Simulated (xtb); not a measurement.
**B2PH3Cl2 (SMILES PBB(Cl)Cl): GFN2-xTB**

Aim: the electronic atomisation energy of B2PH3Cl2 at GFN2-xTB, from 5 runs. 

Program for the calculation: xtb 6.7.1.

8 further runs of the same task are left out: 8 set aside as unsound or not needed.

**1. The system as given**

B2PH3Cl2: 8 atoms, total charge 0, spin state singlet. SMILES: `PBB(Cl)Cl`. The coordinates come from a GFN2-xTB relaxation. This is one conformer, not always the lowest.

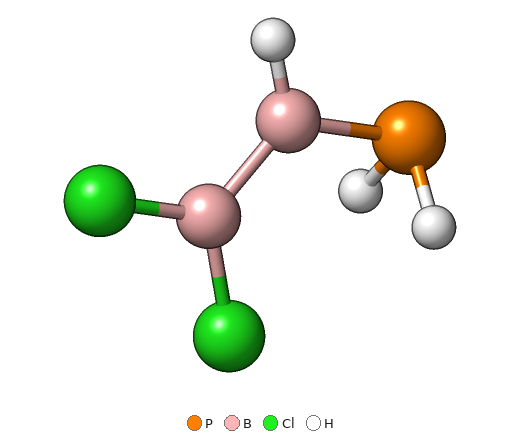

The structure, seen from a chosen angle (phosphorus orange, boron pink, chlorine green, hydrogen white).

**2. Energy and forces at GFN2-xTB**

File coord:

```
$coord angs
     0.6819500    -1.0841900     1.4155500  P
     0.8294200     0.2779000     0.0586600  B
    -0.4778700     0.7112000    -0.9256600  B
    -2.0392600    -0.0228800    -0.7861400  Cl
    -0.3444400     1.9193700    -2.1517300  Cl
    -0.5499600    -0.6208400     1.8719100  H
     0.0234100    -1.9730800     0.5693700  H
     1.8767400     0.7925300    -0.0519600  H
$end
```

The run is started by

```
$ xtb coord --grad | tee xtb.out
```

What it wrote:

```text
* xtb version 6.7.1
[...]
          :  # basis functions                  41          :
[...]
          :  # electrons                        28          :
[...]
          :  Hamiltonian                  GFN2-xTB          :
[...]
          :  net charge                          0          :
          :  unpaired electrons                  0          :
[...]
   *** convergence criteria satisfied after 15 iterations ***
[...]
         ::                     SUMMARY                     ::
         :::::::::::::::::::::::::::::::::::::::::::::::::::::
         :: total energy             -15.623454838092 Eh    ::
         :: gradient norm              0.000466410815 Eh/a0 ::
         :: HOMO-LUMO gap              1.306588697350 eV    ::
         ::.................................................::
         :: SCC energy               -15.678934156539 Eh    ::
         :: -> isotropic ES            0.044773500000 Eh    ::
         :: -> anisotropic ES          0.001279570872 Eh    ::
         :: -> anisotropic XC         -0.000877322624 Eh    ::
         :: -> dispersion             -0.006075054231 Eh    ::
         :: repulsion energy           0.055479318447 Eh    ::
         :: add. restraining           0.000000000000 Eh    ::
         :: total charge              -0.000000000000 e     ::
         :::::::::::::::::::::::::::::::::::::::::::::::::::::
[...]
        14        2.0000           -0.3900504             -10.6138 (HOMO)
        15                         -0.3420342              -9.3072 (LUMO)
[...]
     #   Z          covCN         q      C6AA      α(0)
     1  15          2.907    -0.181   168.605    23.331
     2   5          2.842     0.205    18.178     7.120
     3   5          2.598     0.328    17.147     7.031
     4  17          0.955    -0.193   105.231    15.694
     5  17          0.955    -0.192   105.194    15.691
     6   1          0.977     0.051     2.302     2.371
     7   1          0.977     0.053     2.282     2.360
     8   1          0.938    -0.070     4.625     3.362
[...]
     #   Z sym  total        # sym  WBO       # sym  WBO       # sym  WBO
 ---------------------------------------------------------------------------
     1  15      2.958 --     2      1.031     6      0.949     7      0.945
     2   5      3.152 --     1      1.031     3      0.995     8      0.979
     3   5      3.295 --     5      1.148     4      1.144     2      0.995
     4  17      1.270 --     3      1.144
     5  17      1.271 --     3      1.148
     6   1      0.997 --     1      0.949
     7   1      0.997 --     1      0.945
     8   1      0.995 --     2      0.979
 ---------------------------------------------------------------------------
[...]
molecular dipole:
                 x           y           z       tot (Debye)
 q only:        0.361      -0.131       0.277
   full:       -0.117       0.117      -0.183       0.626
molecular quadrupole (traceless):
[...]
          | TOTAL ENERGY              -15.623454838092 Eh   |
          | GRADIENT NORM               0.000466410815 Eh/α |
          | HOMO-LUMO GAP               1.306588697350 eV   |
           -------------------------------------------------
[...]
```

Standard error:

```text
normal termination of xtb
```

Wall time 0.038 s (1 thread of Arm Neoverse N1, shared host).

**3. The B atom: the energy at GFN2-xTB**

File detailed.inp:

```
$chrg 0
$spin 1
$end
```

File struc.tmol:

```
$coord
      0.000000000000      0.000000000000      0.000000000000  b
$end
```

Run the same way, it converges to -0.95244 Eh (log not shown).

**4. The Cl atom: the energy at GFN2-xTB**

detailed.inp is that of step 3.

File coord:

```
$coord angs
     0.0000000     0.0000000     0.0000000  Cl
$end
```

Run the same way, it converges to -4.48253 Eh (log not shown).

**5. The H atom: the energy at GFN2-xTB**

File .CHRG:

```
0
```

File .UHF:

```
1
```

File struc.tmol:

```
$coord
      0.000000000000      0.000000000000      0.000000000000  h
$end
```

Run the same way, it converges to -0.39348 Eh (log not shown).

**6. The P atom: the energy at GFN2-xTB**

File xcontrol:

```
$chrg 0
$spin 3
$end
```

File input.xyz:

```xyz
1

P      0.00000000     0.00000000     0.00000000
```

Run the same way, it converges to -2.37418 Eh (log not shown).

**7. Results**

Level: GFN2-xTB.

```
                                quantity          value
                  molecule: total energy   -15.62345 Eh
                 molecule: dipole moment         0.63 D
                   molecule: HOMO energy      -10.61 eV
                   molecule: LUMO energy       -9.31 eV
                 molecule: HOMO–LUMO gap        1.31 eV
             molecule: dispersion energy  -15.95 kJ/mol
      molecule: largest force on an atom     0.012 eV/Å
molecule: mean polarisability (D4 model)     77.0 bohr³
                    B atom: total energy    -0.95244 Eh
                   B atom: dipole moment         0.00 D
     B atom: HOMO energy (partly filled)       -7.42 eV
                     B atom: LUMO energy       -7.42 eV
  B atom: mean polarisability (D4 model)     22.1 bohr³
                   Cl atom: total energy    -4.48253 Eh
                  Cl atom: dipole moment         0.00 D
    Cl atom: HOMO energy (partly filled)      -12.67 eV
                    Cl atom: LUMO energy       -0.24 eV
 Cl atom: mean polarisability (D4 model)     14.7 bohr³
                    H atom: total energy    -0.39348 Eh
                   H atom: dipole moment         0.00 D
     H atom: HOMO energy (partly filled)      -10.71 eV
  H atom: mean polarisability (D4 model)      5.0 bohr³
                    P atom: total energy    -2.37418 Eh
                   P atom: dipole moment         0.00 D
     P atom: HOMO energy (partly filled)       -9.77 eV
                     P atom: LUMO energy       -0.13 eV
           electronic atomisation energy      32.624 eV
```

**Reading.** The method runs without spin polarisation, so open shells lack the exchange term that lowers high spin: such energies come out too high. Taking the molecule apart into free atoms costs 32.62 eV (3148 kJ/mol), before zero-point energy and without spin-orbit coupling. Tight-binding and semi-empirical models aren't fitted to free atoms, so this value can be far from the true one.
